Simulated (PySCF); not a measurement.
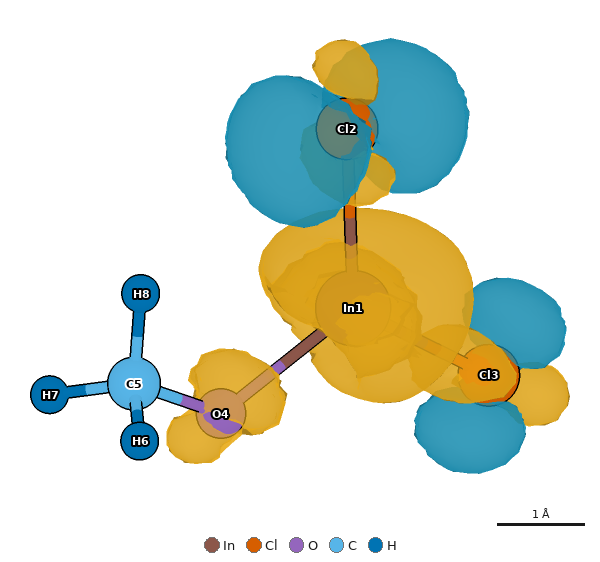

Figure. InCl2(OMe) (CH3Cl2InO). Unrelaxed difference density of S₃ less the ground state (TDA singlet states), ±0.03 e/Å³; yellow: gain, teal: loss.

PySCF calculation, PBE0/def2-SVP, gas phase; geometry: GFN2-xTB. Core potentials replace the inner electrons of In; spin–orbit coupling isn't included. No frequency check shows the geometry to be a minimum. GFN2-xTB bond lengths at metals and heavier atoms can be off by up to 0.1 Å and shapes distorted, which carries into these values. Without diffuse functions Rydberg states are missing, so the states' numbers hold for this basis only.

How does the charge move on excitation?

Answer. 0.77 e is displaced in all, of which about 0.6 e passes between atoms: Cl2 (0.49 e) and Cl3 (0.07 e) lose electrons and In1 (0.44 e) and O4 (0.10 e) gain them. The state: 5.30 eV (234 nm), f = 0.013; the leading pair carries 98 %; hole on Cl2 (68 %), Cl3 (25 %) and In1 (5 %), electron on In1 (50 %), Cl2 and Cl3 (19 % each) and O4 (10 %); their centroids lie 1.2 Å apart; S₄ lies within 0.1 eV of it.

Run time: 120 s on 1 thread of Intel(R) Xeon(R) 6975P-C (Granite Rapids) (shared host), peak memory 0.59 GiB.
